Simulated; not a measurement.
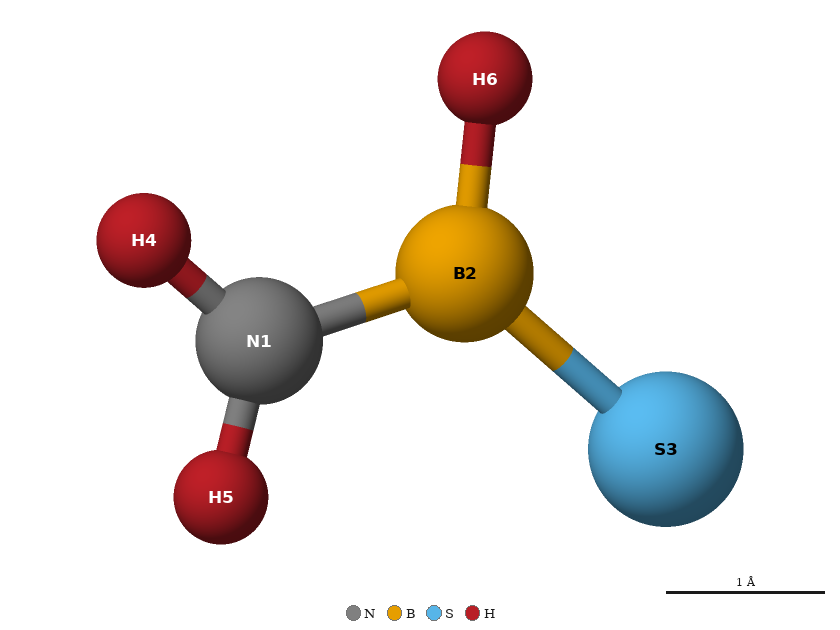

Numbered structure. Charge −1, singlet. Computed geometry: PBE-D4/def2-SVPD optimisation. No frequency run is at hand to confirm it as a minimum.

Give these bond angles: B2–N1–H4, B2–N1–H5, H4–N1–H5, N1–B2–S3, N1–B2–H6, S3–B2–H6.

| angle | degrees |
| --- | --- |
| B2–N1–H4 | 123.8 |
| B2–N1–H5 | 120.8 |
| H4–N1–H5 | 115.4 |
| N1–B2–S3 | 123.8 |
| N1–B2–H6 | 112.5 |
| S3–B2–H6 | 123.7 |

The calculation behind this (6 atoms in its input) took 16 s of wall time on 2 threads of Arm Neoverse V2. The host was shared, and the program was a development build.
